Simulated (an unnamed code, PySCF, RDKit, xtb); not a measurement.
# Solving CH3F3Ge, step by step

Given the formula CH3F3Ge and nothing else, which arrangement of the atoms is the most stable in the gas at 298.15 K, and what are its properties?

Plan: many cheap relaxations first (GFN2-xTB), then density-functional screening, relaxation at PBE-D3(BJ)/def2-SVP, vibrations and a final energy. The numbers are computed, not measured.

7 further runs of the same task are left out: 7 set aside as unsound or not needed.

## (1) Drawing up candidates

A program enumerates the bonding patterns with one Lewis structure each (two rings at most, one unusual centre or charged pair), with their diastereomers. O–O, O–halogen and N–halogen bonds and N–N–N chains are not drawn. That gives 4 candidates.

| label | SMILES | spin |
| --- | --- | --- |
| c200 | [F][GeH2][CH](F)F | singlet |
| c724 | [CH3][Ge]([F])([F])[F] | singlet |
| c824 | F[C](F)(F)[GeH3] | singlet |
| c843 | F[CH2][GeH]([F])[F] | singlet |

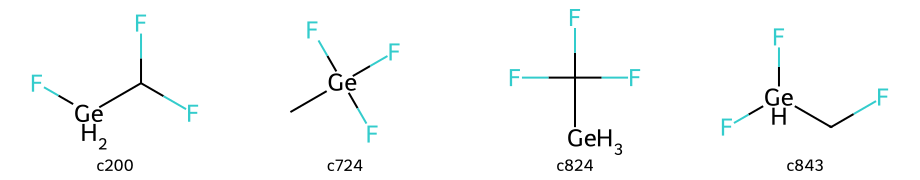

Structural formulas of the candidates.

Candidates are built by distance geometry, with a force field where one applies, in up to four conformers (letters a to d). 16 starts with atoms placed at random are added, to find patterns that the rules miss.

## (2) Cheap relaxation of all starts

All 20 starts are relaxed the same way. One of them, c824a (enumerated, embedded by distance geometry and UFF), in full:

start.xyz

```xyz
8
c824a
C     -1.473853    -0.568915     0.343555
F     -1.194254     0.207346     1.441264
F     -2.461274    -1.525507     0.719100
F     -1.935697     0.187773    -0.633936
Ge     0.144632    -1.496717    -0.244397
H     -0.171319    -2.339280    -1.463267
H      1.225550    -0.440070    -0.608842
H      0.675344    -2.370423     0.914092
```

The run is started by

```
$ xtb start.xyz --gfn 2 --opt
```

The log of the run, shortened:

```text
* xtb version 6.7.1
[...]
          :  # basis functions                  29          :
[...]
          :  # electrons                        32          :
[...]
          :  Hamiltonian                  GFN2-xTB          :
[...]
          :  net charge                          0          :
          :  unpaired electrons                  0          :
[...]
   *** convergence criteria satisfied after 11 iterations ***
[...]
   *** GEOMETRY OPTIMIZATION CONVERGED AFTER 8 ITERATIONS ***
[...]
   *** convergence criteria satisfied after 3 iterations ***
[...]
         ::                     SUMMARY                     ::
         :::::::::::::::::::::::::::::::::::::::::::::::::::::
         :: total energy             -19.791477829699 Eh    ::
         :: gradient norm              0.000477946280 Eh/a0 ::
         :: HOMO-LUMO gap              7.693854646242 eV    ::
         ::.................................................::
         :: SCC energy               -19.849012589698 Eh    ::
         :: -> isotropic ES            0.035741193729 Eh    ::
         :: -> anisotropic ES          0.000451754423 Eh    ::
         :: -> anisotropic XC         -0.014814623475 Eh    ::
         :: -> dispersion             -0.003631083490 Eh    ::
         :: repulsion energy           0.057534759999 Eh    ::
         :: add. restraining           0.000000000000 Eh    ::
         :: total charge              -0.000000000000 e     ::
         :::::::::::::::::::::::::::::::::::::::::::::::::::::
[...]
        16        2.0000           -0.4576548             -12.4534 (HOMO)
        17                         -0.1749109              -4.7596 (LUMO)
[...]
     #   Z          covCN         q      C6AA      α(0)
     1   6 C        3.233     0.402    19.619     7.189
     2   9 F        0.798    -0.201    11.245     3.961
     3   9 F        0.797    -0.201    11.242     3.961
     4   9 F        0.798    -0.201    11.242     3.961
     5  32 Ge       3.728     0.087   170.083    23.413
     6   1 H        0.940     0.038     2.478     2.461
     7   1 H        0.940     0.038     2.470     2.457
     8   1 H        0.940     0.038     2.471     2.457
[...]
     #   Z sym  total        # sym  WBO       # sym  WBO       # sym  WBO
 ---------------------------------------------------------------------------
     1   6 C    3.735 --     3 F    0.957     4 F    0.957     2 F    0.957
                             5 Ge   0.758
     2   9 F    1.112 --     1 C    0.957
     3   9 F    1.112 --     1 C    0.957
     4   9 F    1.112 --     1 C    0.957
     5  32 Ge   3.536 --     6 H    0.861     7 H    0.861     8 H    0.861
                             1 C    0.758
     6   1 H    0.999 --     5 Ge   0.861
     7   1 H    0.999 --     5 Ge   0.861
     8   1 H    0.999 --     5 Ge   0.861
 ---------------------------------------------------------------------------
[...]
molecular dipole:
                 x           y           z       tot (Debye)
 q only:        1.190      -0.665      -0.433
   full:        1.021      -0.570      -0.370       3.118
molecular quadrupole (traceless):
[...]
          | TOTAL ENERGY              -19.791477829699 Eh   |
          | GRADIENT NORM               0.000477946280 Eh/α |
          | HOMO-LUMO GAP               7.693854646242 eV   |
           -------------------------------------------------
[...]
```

## (3) What the search left

19 of the 20 relaxations converged; 2 ended on a minimum already found. 17 distinct structures remain:

| label | start | SMILES after | spin | energy (kcal/mol) | note |
| --- | --- | --- | --- | --- | --- |
| c724a | drawn and random | [CH3][Ge]([F])([F])[F] | singlet | 0.0 |  |
| c843a | drawn | F[CH2][GeH]([F])[F] | singlet | 30.9 |  |
| c359 | random | [FH].[F][CH2][Ge][F] ‡ | singlet | 38.3 | fell apart |
| c038 | random | [FH].[F][CH2][Ge][F] ‡ | singlet | 38.7 | fell apart |
| c051 | random | [FH].[F][CH2][Ge][F] ‡ | singlet | 38.8 | fell apart |
| c200a | drawn | [F][GeH2][CH](F)F | singlet | 59.0 |  |
| c824a | drawn | F[C](F)(F)[GeH3] | singlet | 81.1 |  |
| c175 | random | [FH].[F][CH]([F])[GeH] ‡ | singlet | 84.9 | fell apart |
| c637 | random | [F][CH]([F])[F].[GeH2] ‡ | singlet | 87.5 | fell apart |
| c223 | random | [FH].[F][CH][GeH][F] ‡ | singlet | 99.8 | fell apart |
| c260 | random | [FH].[F][CH][F][GeH] ‡ | singlet | 116.7 | fell apart |
| c772 | random | [FH].[FH].[F][CH][Ge] ‡ | singlet | 118.1 | fell apart |
| c808 | random | [FH].[F][CH][F][GeH] ‡ | singlet | 119.7 | fell apart |
| c535 | random | F[C]F.[F][GeH3] | singlet | 122.6 | fell apart |
| c340 | random | F.F[C](F)=[GeH2] | singlet | 127.7 | fell apart |
| c827 | random | F.F[C](F)=[GeH2] | singlet | 128.2 | fell apart |
| c623 | random | [FH].[F][C][Ge][F].[H][H] ‡ | singlet | 146.3 | fell apart |

‡ marks the bonded skeleton alone, with all bonds drawn single: no Lewis structure was assigned that passes a check against the bond lengths.

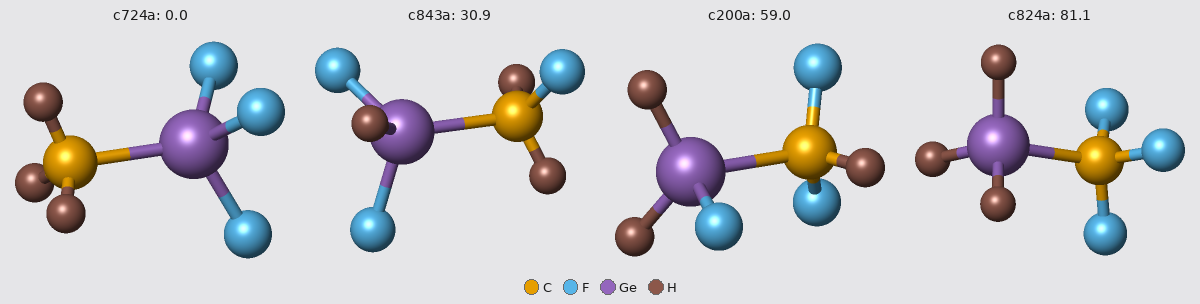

The 4 lowest minima that did not fall apart, with their GFN2-xTB energies in kcal/mol.

## (4) Screening with a density functional

A choice of the minima (the low ones first, few conformers of a pattern, up to a cap) and the lowest that fell apart get a single point at r2SCAN-D4/def2-SVP on the tight-binding geometry, and one at HF/STO-3G for comparison. The lowest singlets are also tried as triplets at the same geometry (label ending in t). The first, c724a:

input.yaml

```yaml
crystal:
  periodic: [false, false, false]
  atoms:
    - {symbol: C, position_ang: [-1.197842, -0.199912, 0.564277]}
    - {symbol: F, position_ang: [-1.184722, -3.152539, -0.450819]}
    - {symbol: F, position_ang: [1.186545, -2.210910, 0.389795]}
    - {symbol: F, position_ang: [0.182415, -1.407507, -1.966245]}
    - {symbol: Ge, position_ang: [-0.284442, -1.690223, -0.335031]}
    - {symbol: H, position_ang: [-0.538395, 0.662963, 0.581736]}
    - {symbol: H, position_ang: [-2.105744, 0.040110, 0.018542]}
    - {symbol: H, position_ang: [-1.444949, -0.496189, 1.579667]}
basis:
  gaussian:
    orbitals: def2-SVP
hamiltonian:
  xc: {name: r2SCAN}
  dispersion: d4
scf:
  lower_state_search: off
output:
  orbitals: {seedname: orbitals}
```

The run is started by

```
$ dft run input.yaml --threads 2 --pin off --max-ram 4350MiB --events-out events.jsonl --progress --plain --runs-dir runs
```

The log of the run, shortened:

```text
Warning: RAYON_NUM_THREADS=2 ignored (pool sized by the plan → 2); use --threads N
Functional definition: r2SCAN
  name "r2SCAN"
[...]
1127 factors; their error is unknown
[...]
mean field -65739.62133316 eV, -2415.8865240780 hartree, gradient 8.5e-6 eV, S^2 0.000000; 0 other end points of the search recorded, 0 dependent functions left out
reference -65739.62134163 eV, -2415.8865243893 hartree; 34, 34 occupied and 69, 69 virtual orbitals, 1127 factors
Total energy: -65739.65413159 eV, -2415.8877293980 hartree
Checks for a lower state left out: stability, starts, cluster_reference, orbital_swaps, neighbouring_geometries, increment
```

Wall time 0.9 s (2 threads of Intel Xeon 6975P-C (Granite Rapids), shared host).

Relative energies in kcal/mol, each column from its lowest structure that stays in one piece:

| label | SMILES | spin | GFN2-xTB | HF/STO-3G | r2SCAN-D4/def2-SVP |
| --- | --- | --- | --- | --- | --- |
| c724a | [CH3][Ge]([F])([F])[F] | singlet | 0.0 | 0.0 | 0.0 |
| c843a | F[CH2][GeH]([F])[F] | singlet | 30.9 | 26.7 | 45.9 |
| c200a | [F][GeH2][CH](F)F | singlet | 59.0 | 33.9 | 73.1 |
| c359 | [FH].[F][CH2][Ge][F] ‡ | singlet | 38.3 | 91.0 | 78.8 |
| c824a | F[C](F)(F)[GeH3] | singlet | 81.1 | 22.5 | 82.7 |
| c724at | [CH3][Ge]([F])([F])[F] | triplet | – | – | 175.8 |
| c843at | F[CH2][GeH]([F])[F] | triplet | – | – | 194.7 |
| c200at | [F][GeH2][CH](F)F | triplet | – | – | 213.1 |

‡ marks the bonded skeleton alone, with all bonds drawn single: no Lewis structure was assigned that passes a check against the bond lengths.

## (5) Third filter: density-functional geometries

3 candidates are relaxed at PBE-D3(BJ)/def2-SVP (chosen among the lowest in one piece). The first, c724a:

input.yaml: that of step 4 with these lines changed.

```diff
@@ -15,7 +15,7 @@
 hamiltonian:
-  xc: {name: r2SCAN}
-  dispersion: d4
+  xc: {name: PBE}
+  dispersion: d3bj
 scf:
   lower_state_search: off
-output:
-  orbitals: {seedname: orbitals}
+relax:
+  f_tol: 0.003
```

The run is started by

```
$ dft run input.yaml --threads 2 --pin off --max-ram 4350MiB --events-out events.jsonl --progress --plain --runs-dir runs
```

The log of the run, shortened:

```text
Warning: RAYON_NUM_THREADS=2 ignored (pool sized by the plan → 2); use --threads N
[...]
Functional definition: PBE
  name "PBE"
[...]
1127 factors; their error is unknown
[...]
mean field -65725.98174084 eV, -2415.3852783052 hartree, gradient 7.2e-6 eV, S^2 0.000000; 0 other end points of the search recorded, 0 dependent functions left out
[...]
reference -65725.98177315 eV, -2415.3852794929 hartree; 34, 34 occupied and 69, 69 virtual orbitals, 1127 factors
relax step   1: F+E_penalty+E_count = -65726.10427387 eV  Δ(F+E_penalty+E_count) = +0.000e0 eV  max|allowed force component| = 8.710e-1 eV/Å  Δτ_max = 0.0000 Å  (15 SCF iters, accepted)
[...]
relax step   3: F+E_penalty+E_count = -65726.18569046 eV  Δ(F+E_penalty+E_count) = -6.929e-3 eV  max|allowed force component| = 3.770e-2 eV/Å  Δτ_max = 0.0197 Å  (21 SCF iters, accepted)
[...]
Total energy: -65726.18577350 eV, -2415.3927763675 hartree
Atom 0 at    -1.177192    -0.233803     0.543703 Å, force     0.001295    -0.002373    -0.001174 eV/Å
Atom 1 at    -1.248545    -3.140332    -0.419021 Å, force     0.000330    -0.000064     0.000020 eV/Å
Atom 2 at     1.195996    -2.167567     0.449767 Å, force    -0.000262    -0.000185     0.000123 eV/Å
Atom 3 at     0.159452    -1.336925    -1.981572 Å, force    -0.000087     0.000028    -0.000209 eV/Å
Atom 4 at    -0.281541    -1.696846    -0.338021 Å, force    -0.000949     0.001720     0.000724 eV/Å
Atom 5 at    -0.504921     0.644209     0.560762 Å, force    -0.000347     0.000031     0.000158 eV/Å
Atom 6 at    -2.101662     0.011588    -0.011537 Å, force     0.000199     0.000181     0.000319 eV/Å
Atom 7 at    -1.428721    -0.534531     1.577842 Å, force    -0.000179     0.000663     0.000039 eV/Å
Dipole moment:    -0.343064     0.560349     0.337750 e Å
Checks for a lower state left out: stability, starts, cluster_reference, orbital_swaps, neighbouring_geometries, increment
```

It took 2.7 s on 2 threads of Intel Xeon 6975P-C (Granite Rapids), shared host.

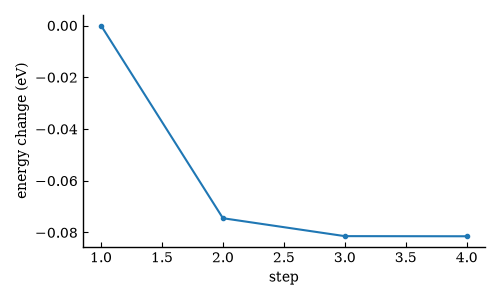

Energy along the run, all evaluated steps.

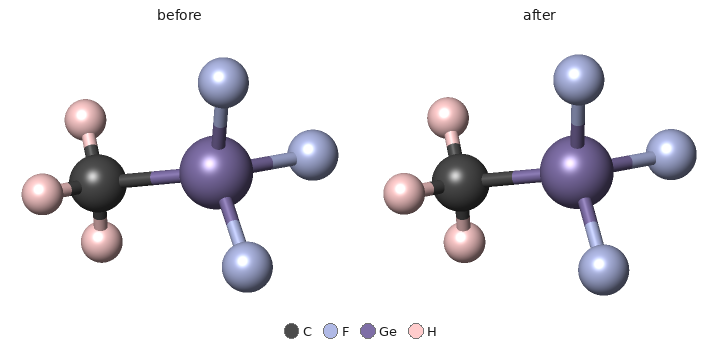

Before and after, at one scale.

After the run. Bond lengths: C1–Ge5 1.929 Å, F2–Ge5 1.739 Å, F3–Ge5 1.739 Å, F4–Ge5 1.739 Å, C1–H6 1.106 Å, C1–H7 1.106 Å, C1–H8 1.106 Å. Some angles: C1–Ge5–F2 113.1°, C1–Ge5–F3 113.1°, C1–Ge5–F4 113.1°, F2–Ge5–F3 105.6°, F2–Ge5–F4 105.6°, F3–Ge5–F4 105.6°, Ge5–C1–H6 109.1°, Ge5–C1–H7 109.1°, Ge5–C1–H8 109.1°, H6–C1–H7 109.9°.

## (6) The relaxed candidates

| label | spin | r2SCAN-D4/def2-SVP (kcal/mol) | PBE-D3(BJ)/def2-SVP, relaxed (kcal/mol) | time |
| --- | --- | --- | --- | --- |
| c724a | singlet | 0.0 | 0.0 | 2.7 s |
| c843a | singlet | 45.9 | 42.5 | 9.6 s |
| c200a | singlet | 73.1 | 68.1 | 13 s |

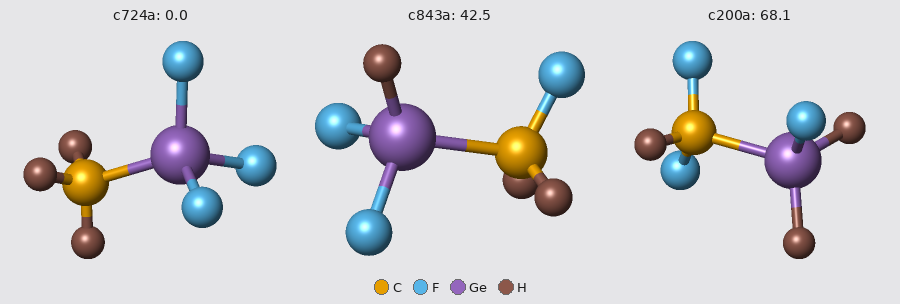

The relaxed structures, with energies at PBE-D3(BJ)/def2-SVP in kcal/mol.

## (7) Vibrations and thermal terms

The lowest few in one piece go on as finalists. Harmonic vibrations at PBE-D3(BJ)/def2-SVP test each finalist and give the zero-point energy and the thermal terms. The first, c724a:

input.yaml

```yaml
crystal:
  periodic: [false, false, false]
  atoms:
    - symbol: C
      position_ang: [-1.177192, -0.233803, 0.543703]
    - symbol: F
      position_ang: [-1.248545, -3.140332, -0.419021]
    - symbol: F
      position_ang: [1.195996, -2.167567, 0.449767]
    - symbol: F
      position_ang: [0.159452, -1.336925, -1.981572]
    - symbol: Ge
      position_ang: [-0.281541, -1.696846, -0.338021]
    - symbol: H
      position_ang: [-0.504921, 0.644209, 0.560762]
    - symbol: H
      position_ang: [-2.101662, 0.011588, -0.011537]
    - symbol: H
      position_ang: [-1.428721, -0.534531, 1.577842]
basis:
  gaussian: {orbitals: def2-SVP}
phonons: {}
scf: {lower_state_search: "off"}
hamiltonian: {xc: pbe, dispersion: d3bj}
```

The run is started by

```
$ dft run input.yaml --threads 2 --pin off --max-ram 4350MiB --events-out events.jsonl --progress --plain --runs-dir runs
```

The log of the run, shortened:

```text
Warning: RAYON_NUM_THREADS=2 ignored (pool sized by the plan → 2); use --threads N
[... 2 set-up lines as earlier in the session ...]
[...]
1127 factors; their error is unknown
[...]
mean field -65726.06243198 eV, -2415.3882436500 hartree, gradient 5.7e-6 eV, S^2 0.000000; 0 other end points of the search recorded, 0 dependent functions left out
[...]
reference -65726.06246415 eV, -2415.3882448323 hartree; 34, 34 occupied and 69, 69 virtual orbitals, 1127 factors
[...]
1127 factors; their error is unknown
mean field -65726.06227994 eV, -2415.3882380627 hartree, gradient 2.3e-6 eV, S^2 0.000000; 0 other end points of the search recorded, 0 dependent functions left out
[...]
reference -65726.06231212 eV, -2415.3882392451 hartree; 34, 34 occupied and 69, 69 virtual orbitals, 1127 factors
[...]
1127 factors; their error is unknown
[...]
Atom 1 at    -1.248545    -3.140332    -0.419021 Å, force     0.000354    -0.000020     0.000026 eV/Å
Atom 2 at     1.195996    -2.167567     0.449767 Å, force    -0.000250    -0.000193     0.000128 eV/Å
Atom 3 at     0.159452    -1.336925    -1.981572 Å, force    -0.000088     0.000012    -0.000193 eV/Å
Atom 4 at    -0.281541    -1.696846    -0.338021 Å, force    -0.000984     0.001708     0.000692 eV/Å
Atom 5 at    -0.504921     0.644209     0.560762 Å, force    -0.000347     0.000050     0.000162 eV/Å
Atom 6 at    -2.101662     0.011588    -0.011537 Å, force     0.000191     0.000184     0.000312 eV/Å
Atom 7 at    -1.428721    -0.534531     1.577842 Å, force    -0.000183     0.000658     0.000053 eV/Å
Dipole moment:    -0.343063     0.560350     0.337751 e Å
Vibrations: 37.37 162.03 162.18 227.01 227.02 262.20 597.96 705.11 724.61 724.65 793.33 793.46 1210.91 1375.09 1375.17 3004.53 3123.52 3123.53 cm⁻¹, zero-point energy 1.154892 eV
Checks for a lower state left out: stability, starts, cluster_reference, orbital_swaps, neighbouring_geometries, increment
```

Wall time 27 s (2 threads of Intel Xeon 6975P-C (Granite Rapids), shared host).

## (8) Thermal terms of the finalists

At 298.15 K and 1 atm, ideal gas, rigid rotor and harmonic oscillator:

| label | SMILES | spin | point group | lowest mode (cm⁻¹) | zero-point (kcal/mol) | G − E (kcal/mol) |
| --- | --- | --- | --- | --- | --- | --- |
| c724a | [CH3][Ge]([F])([F])[F] | singlet | C3v | 37 | 26.6 | 6.9 |
| c843a | F[CH2][GeH]([F])[F] | singlet | C1 | 26 | 25.7 | 4.8 |
| c200a | [F][GeH2][CH](F)F | singlet | C1 | 49 | 24.4 | 4.0 |

Chiral structures get −RT ln 2 for their mirror image.

## (9) Last filter: a higher level

Single points at CCSD(T)/def2-SVP + MP2/def2-TZVPP - MP2/def2-SVP on the refined geometries decide the order.

c724a, CCSD(T)/def2-SVP:

input.yaml

```yaml
crystal:
  periodic: [false, false, false]
  atoms:
    - {symbol: C, position_ang: [-1.177192, -0.233803, 0.543703]}
    - {symbol: F, position_ang: [-1.248545, -3.140332, -0.419021]}
    - {symbol: F, position_ang: [1.195996, -2.167567, 0.449767]}
    - {symbol: F, position_ang: [0.159452, -1.336925, -1.981572]}
    - {symbol: Ge, position_ang: [-0.281541, -1.696846, -0.338021]}
    - {symbol: H, position_ang: [-0.504921, 0.644209, 0.560762]}
    - {symbol: H, position_ang: [-2.101662, 0.011588, -0.011537]}
    - {symbol: H, position_ang: [-1.428721, -0.534531, 1.577842]}
basis:
  gaussian: {orbitals: def2-SVP}
correlation: {method: ccsd_t, frozen_orbitals: {F: 1, H: 0, Ge: 9, C: 1}}
```

The run is started by

```
$ dft run input.yaml --threads 2 --pin off --max-ram 4350MiB --events-out events.jsonl --progress --plain --runs-dir runs
```

The log of the run, shortened:

```text
Warning: RAYON_NUM_THREADS=2 ignored (pool sized by the plan → 2); use --threads N
Functional definition: HF
  name "HF"
[...]
997 factors; integrals over basis functions are off by at most 1.0e-3 eV
[...]
mean field -65658.07649140 eV, -2412.8898064161 hartree, gradient 6.5e-6 eV, S^2 0.000000; 0 other end points of the search recorded, 0 dependent functions left out
13 core orbitals not correlated: weight in the atoms' cores, before any rotation towards them, 1.000 or more for the frozen orbitals, at most 0.000 for the correlated occupied ones
reference -65658.07649140 eV, -2412.8898064161 hartree; 21, 21 occupied and 69, 69 virtual orbitals, 997 factors
second order -25.27160938 eV of doubles, -0.00000000 eV of singles
cycle   1  -24.88948046 eV  change    3.8e-1 eV  update   1.2e-1
[...]
cycle   9  -25.59221655 eV  change    4.6e-7 eV  update   9.7e-6
perturbative correction -0.52381096 eV, -0.0192496979 hartree
Total energy: -65684.19251891 eV, -2413.8495527252 hartree
```

Wall time 6.9 s (2 threads of Intel Xeon 6975P-C (Granite Rapids), shared host).

## (10) c724a at MP2/def2-TZVPP

input.yaml: that of step 9 with these lines changed.

```diff
@@ -12,3 +12,3 @@
 basis:
-  gaussian: {orbitals: def2-SVP}
-correlation: {method: ccsd_t, frozen_orbitals: {F: 1, H: 0, Ge: 9, C: 1}}
+  gaussian: {orbitals: def2-TZVPP}
+correlation: {method: mp2, frozen_orbitals: {F: 1, H: 0, Ge: 9, C: 1}}
```

The run is started by

```
$ dft run input.yaml --threads 2 --pin off --max-ram 4350MiB --events-out events.jsonl --progress --plain --runs-dir runs
```

The log of the run:

```text
Warning: RAYON_NUM_THREADS=2 ignored (pool sized by the plan → 2); use --threads N
[... 2 set-up lines as earlier in the session ...]
  exchange = exact_x
  correlation = 0
1362 factors; integrals over basis functions are off by at most 7.6e-4 eV
mean field evaluation 1: about -65673.0781 eV, gradient 4.8e1 eV
mean field evaluation 2: about -65673.2050 eV, gradient 4.9e1 eV
mean field evaluation 4: about -65677.1166 eV, gradient 3.3e0 eV
mean field evaluation 8: about -65677.1677 eV, gradient 3.2e-1 eV
mean field -65677.16792413 eV, -2413.5914036286 hartree, gradient 2.8e-6 eV, S^2 0.000000; 0 other end points of the search recorded, 0 dependent functions left out
13 core orbitals not correlated: weight in the atoms' cores, before any rotation towards them, 1.000 or more for the frozen orbitals, at most 0.000 for the correlated occupied ones
reference -65677.16792413 eV, -2413.5914036286 hartree; 21, 21 occupied and 180, 180 virtual orbitals, 1362 factors
second order -32.00440978 eV of doubles, -0.00000000 eV of singles
Total energy: -65709.17233392 eV, -2414.7675439948 hartree
```

Wall time 3.3 s (2 threads of Intel Xeon 6975P-C (Granite Rapids), shared host).

## (11) c843a at CCSD(T)/def2-SVP

input.yaml

```yaml
crystal:
  periodic: [false, false, false]
  atoms:
    - {symbol: C, position_ang: [0.041936, -0.360311, 0.460037]}
    - {symbol: F, position_ang: [-0.181182, -0.213502, 1.818406]}
    - {symbol: F, position_ang: [-2.626245, -0.816160, -0.912516]}
    - {symbol: F, position_ang: [-0.498395, -2.424483, -1.666241]}
    - {symbol: Ge, position_ang: [-1.242739, -1.674916, -0.266631]}
    - {symbol: H, position_ang: [-0.101833, 0.611145, -0.061863]}
    - {symbol: H, position_ang: [1.079128, -0.716959, 0.274249]}
    - {symbol: H, position_ang: [-1.763531, -2.781243, 0.677621]}
basis:
  gaussian: {orbitals: def2-SVP}
correlation: {method: ccsd_t, frozen_orbitals: {F: 1, H: 0, Ge: 9, C: 1}}
```

The run is started by

```
$ dft run input.yaml --threads 2 --pin off --max-ram 4350MiB --events-out events.jsonl --progress --plain --runs-dir runs
```

The log of the run, shortened:

```text
Warning: RAYON_NUM_THREADS=2 ignored (pool sized by the plan → 2); use --threads N
[... 2 set-up lines as earlier in the session ...]
[...]
998 factors; integrals over basis functions are off by at most 1.3e-3 eV
[...]
mean field -65656.13013436 eV, -2412.8182791142 hartree, gradient 6.7e-6 eV, S^2 0.000000; 0 other end points of the search recorded, 0 dependent functions left out
13 core orbitals not correlated: weight in the atoms' cores, before any rotation towards them, 1.000 or more for the frozen orbitals, at most 0.000 for the correlated occupied ones
reference -65656.13013436 eV, -2412.8182791142 hartree; 21, 21 occupied and 69, 69 virtual orbitals, 998 factors
second order -25.04002939 eV of doubles, -0.00000000 eV of singles
cycle   1  -24.76933540 eV  change    2.7e-1 eV  update   1.2e-1
[...]
cycle   9  -25.49696799 eV  change   -3.1e-6 eV  update   1.6e-5
perturbative correction -0.52117398 eV, -0.0191527905 hartree
Total energy: -65682.14827633 eV, -2413.7744281960 hartree
```

Run time: 6.6 s. Hardware: 2 threads of Intel Xeon 6975P-C (Granite Rapids), shared host.

(Part 1 of 2 ends here.)
